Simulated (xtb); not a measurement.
# A workflow on C4H4F2 (SMILES C=C1CC1(F)F)

Wanted: an optimisation with harmonic vibrations (singlet C4H4F2, GFN2-xTB), then an optimisation with harmonic vibrations (singlet [C4H3F2]−, GFN2-xTB), then an optimisation with harmonic vibrations (singlet [C4H3F2]−, GFN2-xTB) of C4H4F2 and its partners. 

The calculation is run with xtb 6.7.1.

**1. The molecule**

The species is C4H4F2 (10 atoms), meant as a singlet with charge 0. SMILES: `C=C1CC1(F)F`. The coordinates come from a GFN2-xTB relaxation. The run starts from this shape.

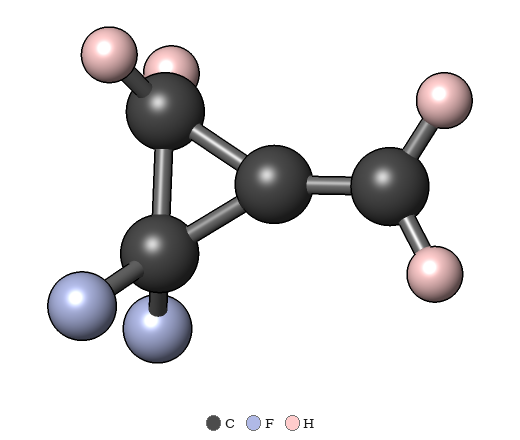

The structure, seen from a chosen angle (carbon dark grey, fluorine light blue, hydrogen pink).

**2. An optimisation with harmonic vibrations at GFN2-xTB (ALPB acetonitrile) (run 1)**

Input file start.xyz:

```xyz
10
start
C     -0.40434000    -1.65560000    -0.07815000
C     -0.06912000    -0.39320000    -0.00373000
C      0.90204000     0.64707000     0.39948000
C     -0.39703000     1.00413000    -0.26942000
F     -0.39282000     1.49832000    -1.52866000
F     -1.36136000     1.64841000     0.42500000
H      0.24301000    -2.43013000     0.29960000
H     -1.33671000    -1.96520000    -0.52029000
H      1.00536000     0.88216000     1.44968000
H      1.81098000     0.76404000    -0.17350000
```

The run is started by

```
$ xtb start.xyz --alpb acetonitrile --gfn 2 --ohess --parallel 1 | tee out.txt
```

Standard output:

```text
* xtb version 6.7.1
[...]
      * Solvation model:               ALPB
        Solvent                        acetonitrile
[...]
        Solvent mass                       4.1050E+01 g/mol
[...]
          :  # basis functions                  28          :
[...]
          :  # electrons                        34          :
[...]
          :  Hamiltonian                  GFN2-xTB          :
[...]
          :  net charge                          0          :
          :  unpaired electrons                  0          :
[...]
   *** convergence criteria satisfied after 10 iterations ***
[...]
   *** GEOMETRY OPTIMIZATION CONVERGED AFTER 7 ITERATIONS ***
[...]
   *** convergence criteria satisfied after 3 iterations ***
[...]
         ::                     SUMMARY                     ::
         :::::::::::::::::::::::::::::::::::::::::::::::::::::
         :: total energy             -20.003056545317 Eh    ::
         :: total w/o Gsasa/hb       -19.999301782533 Eh    ::
         :: gradient norm              0.000662187132 Eh/a0 ::
         :: HOMO-LUMO gap              5.066136349182 eV    ::
         ::.................................................::
         :: SCC energy               -20.206390109781 Eh    ::
         :: -> isotropic ES            0.032173404563 Eh    ::
         :: -> anisotropic ES         -0.001691746630 Eh    ::
         :: -> anisotropic XC         -0.001964665194 Eh    ::
         :: -> dispersion             -0.004742073431 Eh    ::
         :: -> Gsolv                  -0.007975475995 Eh    ::
         ::    -> Gelec               -0.004220713212 Eh    ::
         ::    -> Gsasa               -0.008197795172 Eh    ::
         ::    -> Ghb                 -0.000755622363 Eh    ::
         ::    -> Gshift               0.005198654751 Eh    ::
[...]
        17        2.0000           -0.4293442             -11.6830 (HOMO)
        18                         -0.2431670              -6.6169 (LUMO)
[...]
molecular dipole:
                 x           y           z       tot (Debye)
 q only:        0.796      -1.148       0.479
   full:        0.827      -1.085       0.490       3.684
molecular quadrupole (traceless):
[...]
          | TOTAL ENERGY              -20.003056546487 Eh   |
          | TOTAL ENTHALPY            -19.928966783121 Eh   |
          | TOTAL FREE ENERGY         -19.964796113769 Eh   |
          | GRADIENT NORM               0.000662130466 Eh/α |
[...]
```

Standard error:

```text
normal termination of xtb
```

It took 0.34 s on 1 thread of AMD EPYC 7R43 (Zen 3), shared host.

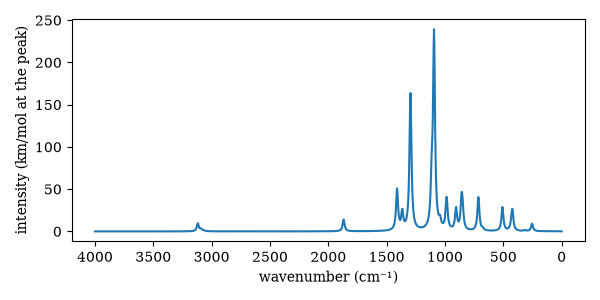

Harmonic infrared spectrum, unscaled, lines broadened by 10 cm⁻¹.

**3. [C4H3F2]−: an optimisation with harmonic vibrations at GFN2-xTB (ALPB acetonitrile) (run 2)**

Input file geom.xyz:

```xyz
9

C     -0.40434000    -1.65560000    -0.07815000
C     -0.06912000    -0.39320000    -0.00373000
C      0.90204000     0.64707000     0.39948000
C     -0.39703000     1.00413000    -0.26942000
F     -0.39282000     1.49832000    -1.52866000
F     -1.36136000     1.64841000     0.42500000
H      0.24301000    -2.43013000     0.29960000
H     -1.33671000    -1.96520000    -0.52029000
H      1.00536000     0.88216000     1.44968000
```

The run is started by

```
$ xtb geom.xyz --ohess -c -1 --alpb acetonitrile > run.log
```

Standard output:

```text
* xtb version 6.7.1
[...]
      * Solvation model:               ALPB
        Solvent                        acetonitrile
[...]
        Solvent mass                       4.1050E+01 g/mol
[...]
          :  # basis functions                  27          :
[...]
          :  # electrons                        34          :
[...]
          :  Hamiltonian                  GFN2-xTB          :
[...]
          :  net charge                         -1          :
          :  unpaired electrons                  0          :
[...]
   *** convergence criteria satisfied after 11 iterations ***
[...]
   *** GEOMETRY OPTIMIZATION CONVERGED AFTER 13 ITERATIONS ***
[...]
   *** convergence criteria satisfied after 3 iterations ***
[...]
         ::                     SUMMARY                     ::
         :::::::::::::::::::::::::::::::::::::::::::::::::::::
         :: total energy             -19.739771896287 Eh    ::
         :: total w/o Gsasa/hb       -19.736351661414 Eh    ::
         :: gradient norm              0.000987505213 Eh/a0 ::
         :: HOMO-LUMO gap              4.227445730245 eV    ::
         ::.................................................::
         :: SCC energy               -19.934839919915 Eh    ::
         :: -> isotropic ES            0.150894699972 Eh    ::
         :: -> anisotropic ES          0.003937539154 Eh    ::
         :: -> anisotropic XC         -0.001082974814 Eh    ::
         :: -> dispersion             -0.005278165065 Eh    ::
         :: -> Gsolv                  -0.082259926080 Eh    ::
         ::    -> Gelec               -0.078839691207 Eh    ::
         ::    -> Gsasa               -0.008520484854 Eh    ::
         ::    -> Ghb                 -0.000098404770 Eh    ::
         ::    -> Gshift               0.005198654751 Eh    ::
[...]
        17        2.0000           -0.2708570              -7.3704 (HOMO)
        18                         -0.1155014              -3.1430 (LUMO)
[...]
molecular dipole:
                 x           y           z       tot (Debye)
 q only:        1.042      -1.091       0.393
   full:        0.845      -1.026       0.513       3.622
molecular quadrupole (traceless):
[...]
          | TOTAL ENERGY              -19.739771897518 Eh   |
          | TOTAL ENTHALPY            -19.680567917667 Eh   |
          | TOTAL FREE ENERGY         -19.716933628104 Eh   |
          | GRADIENT NORM               0.000987793474 Eh/α |
[...]
```

Standard error:

```text
normal termination of xtb
```

It also wrote vibspectrum:

```text
$vibrational spectrum
#  mode     symmetry     wave number   IR intensity    selection rules
#                         cm**(-1)      (km*mol⁻¹)        IR
     1                      -0.00         0.00000          -
     2                      -0.00         0.00000          -
     3                      -0.00         0.00000          -
     4                      -0.00         0.00000          -
     5                       0.00         0.00000          -
     6                       0.00         0.00000          -
     7        a            182.35         5.13717         YES
     8        a            227.06         4.25700         YES
     9        a            351.70        54.09339         YES
    10        a            409.18        70.34039         YES
    11        a            438.63        40.99967         YES
    12        a            454.28        89.76017         YES
    13        a            488.43       211.78643         YES
    14        a            511.26        40.80979         YES
    15        a            592.20        58.83168         YES
    16        a            642.47       105.59185         YES
    17        a            699.46       174.50958         YES
    18        a            908.71        22.73614         YES
    19        a            980.87       147.55817         YES
    20        a           1019.00         3.43350         YES
    21        a           1123.40       163.48464         YES
    22        a           1291.78       238.37266         YES
    23        a           1452.49        20.34059         YES
    24        a           1881.00       423.26406         YES
    25        a           3029.44       212.38494         YES
    26        a           3049.34       181.52209         YES
    27        a           3133.34       182.78606         YES
$end
```

Run time: 0.3 s. Hardware: 1 thread of AMD EPYC 7R43 (Zen 3), shared host.

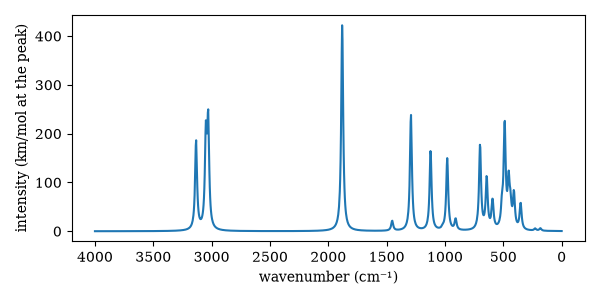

Harmonic infrared spectrum, unscaled, lines broadened by 10 cm⁻¹.

**4. [C4H3F2]−: an optimisation with harmonic vibrations at GFN2-xTB (ALPB acetonitrile) (run 3)**

Input file geom.xyz:

```xyz
9

C     -0.40434    -1.65560    -0.07815
C     -0.06912    -0.39320    -0.00373
C      0.90204     0.64707     0.39948
C     -0.39703     1.00413    -0.26942
F     -0.39282     1.49832    -1.52866
F     -1.36136     1.64841     0.42500
H      0.24301    -2.43013     0.29960
H      1.00536     0.88216     1.44968
H      1.81098     0.76404    -0.17350
```

The run is started by

```
$ xtb geom.xyz --alpb acetonitrile --ohess --chrg -1 > out.txt
```

Standard output:

```text
* xtb version 6.7.1
[...]
      * Solvation model:               ALPB
        Solvent                        acetonitrile
[...]
        Solvent mass                       4.1050E+01 g/mol
[...]
          :  # basis functions                  27          :
[...]
          :  # electrons                        34          :
[...]
          :  Hamiltonian                  GFN2-xTB          :
[...]
          :  net charge                         -1          :
          :  unpaired electrons                  0          :
[...]
   *** convergence criteria satisfied after 11 iterations ***
[...]
   *** GEOMETRY OPTIMIZATION CONVERGED AFTER 8 ITERATIONS ***
[...]
   *** convergence criteria satisfied after 3 iterations ***
[...]
         ::                     SUMMARY                     ::
         :::::::::::::::::::::::::::::::::::::::::::::::::::::
         :: total energy             -19.705309484661 Eh    ::
         :: total w/o Gsasa/hb       -19.701401325886 Eh    ::
         :: gradient norm              0.000687112519 Eh/a0 ::
         :: HOMO-LUMO gap              3.496056581976 eV    ::
         ::.................................................::
         :: SCC energy               -19.874882276838 Eh    ::
         :: -> isotropic ES            0.144616259282 Eh    ::
         :: -> anisotropic ES          0.001636580385 Eh    ::
         :: -> anisotropic XC         -0.002386993629 Eh    ::
         :: -> dispersion             -0.005313461497 Eh    ::
         :: -> Gsolv                  -0.080996951748 Eh    ::
         ::    -> Gelec               -0.077088792973 Eh    ::
         ::    -> Gsasa               -0.008810864227 Eh    ::
         ::    -> Ghb                 -0.000295949300 Eh    ::
         ::    -> Gshift               0.005198654751 Eh    ::
[...]
        17        2.0000           -0.2573292              -7.0023 (HOMO)
        18                         -0.1288515              -3.5062 (LUMO)
[...]
molecular dipole:
                 x           y           z       tot (Debye)
 q only:        0.802      -0.050       0.401
   full:        1.357       0.427       0.642       3.966
molecular quadrupole (traceless):
[...]
          | TOTAL ENERGY              -19.705309487054 Eh   |
          | TOTAL ENTHALPY            -19.646575869401 Eh   |
          | TOTAL FREE ENERGY         -19.682292772186 Eh   |
          | GRADIENT NORM               0.000687176210 Eh/α |
[...]
```

Standard error:

```text
normal termination of xtb
```

It also wrote xtbopt.xyz:

```text
9
 energy: -19.705309484661 gnorm: 0.000687112519 xtb: 6.7.1
C           -0.49171600593975       -1.69356004115587       -0.11775663305103
C           -0.07214723646029       -0.45740162300164       -0.00233468722625
C            0.92928355113851        0.64781557603243        0.41314011526127
C           -0.38424203032630        0.91939628141164       -0.25807849221400
F           -0.37639802696018        1.51725848338963       -1.52496621534981
F           -1.34835921509378        1.66297212246469        0.43432084488294
H            0.24362802943502       -2.42847356215021        0.30090461689942
H            1.01471929088239        0.95789517197271        1.45096197416961
H            1.82196374924345        0.83929150004243       -0.17589961933020
```

It took 0.29 s on 1 thread of AMD EPYC 7R43 (Zen 3), shared host.

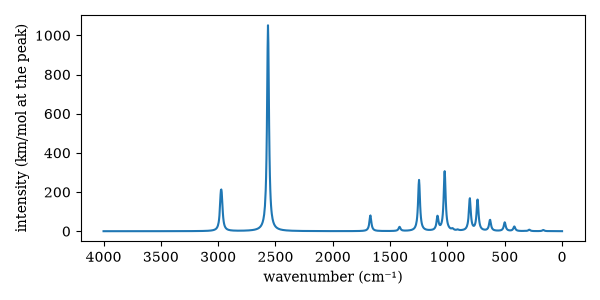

Harmonic infrared spectrum, unscaled, lines broadened by 10 cm⁻¹.

**5. Results**

| quantity | value |
| --- | --- |
| run 1, GFN2-xTB: total energy at the end | -20.00306 Eh |
| run 1, GFN2-xTB: dipole moment | 3.68 D |
| run 1, GFN2-xTB: HOMO energy | -11.68 eV |
| run 1, GFN2-xTB: LUMO energy | -6.62 eV |
| run 1, GFN2-xTB: HOMO–LUMO gap | 5.07 eV |
| run 1, GFN2-xTB: dispersion energy | -12.45 kJ/mol |
| run 1, GFN2-xTB: solvent term in the energy | -20.9 kJ/mol |
| run 1, GFN2-xTB: mean polarisability (D4 model) | 47.1 bohr³ |
| run 1, GFN2-xTB: lowest harmonic wavenumber | 151 cm⁻¹ |
| run 1, GFN2-xTB: highest harmonic wavenumber | 3119 cm⁻¹ |
| run 1, GFN2-xTB: zero-point energy | 177.0 kJ/mol |
| [C4H3F2]−, run 2: total energy at the end | -19.73977 Eh |
| [C4H3F2]−, run 2: HOMO energy | -7.37 eV |
| [C4H3F2]−, run 2: LUMO energy | -3.14 eV |
| [C4H3F2]−, run 2: HOMO–LUMO gap | 4.23 eV |
| [C4H3F2]−, run 2: dispersion energy | -13.86 kJ/mol |
| [C4H3F2]−, run 2: solvent term in the energy | -216.0 kJ/mol |
| [C4H3F2]−, run 2: mean polarisability (D4 model) | 51.6 bohr³ |
| [C4H3F2]−, run 2: lowest harmonic wavenumber | 182 cm⁻¹ |
| [C4H3F2]−, run 2: highest harmonic wavenumber | 3133 cm⁻¹ |
| [C4H3F2]−, run 2: zero-point energy | 136.8 kJ/mol |
| [C4H3F2]−, run 3: total energy at the end | -19.70531 Eh |
| [C4H3F2]−, run 3: HOMO energy | -7.00 eV |
| [C4H3F2]−, run 3: LUMO energy | -3.51 eV |
| [C4H3F2]−, run 3: HOMO–LUMO gap | 3.50 eV |
| [C4H3F2]−, run 3: dispersion energy | -13.95 kJ/mol |

**Reading.** All 24 modes (run 1, GFN2-xTB) are real, so the shape is a minimum at this level. Mulliken charges (run 1, GFN2-xTB) run from -0.25 on F5 to +0.33 on C4. All 21 modes ([C4H3F2]−, run 2) are real, so the shape is a minimum at this level. Mulliken charges ([C4H3F2]−, run 2) run from -0.39 on F6 to +0.28 on C4. All 21 modes ([C4H3F2]−, run 3) are real, so the shape is a minimum at this level.
